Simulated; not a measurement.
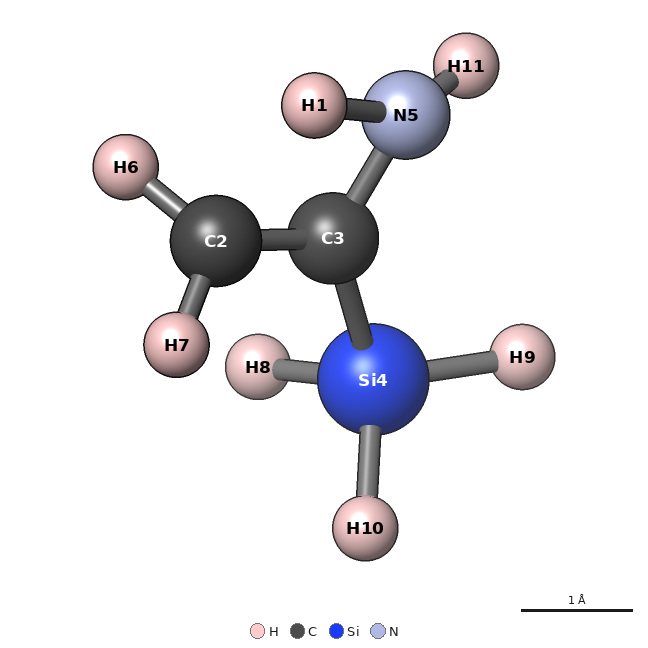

Orthographic view with a scale bar. The computed structure is the end point of a PBE0-D4/def2-TZVP saddle-point search.

Reconstruct the coordinates (Å) as seen: x to the right, y up, z towards the viewer, origin at the mean of the atomic positions.

```xyz
11
C2H7NSi
H   -0.08   1.43   1.44
C   -0.97   0.21   1.19
C    0.09   0.24   0.22
Si   0.45  -1.04  -1.12
N    0.74   1.35   0.45
H   -1.78   0.88   0.90
H   -1.32  -0.72   1.62
H   -0.59  -0.92  -2.18
H    1.79  -0.83  -1.73
H    0.38  -2.38  -0.49
H    1.29   1.79  -0.30
```

A run of the calculation behind this (11 atoms in its input) took 27 s of wall time on 4 threads of Arm Neoverse V1. The host was shared, so the time is rough. The program was a development build.
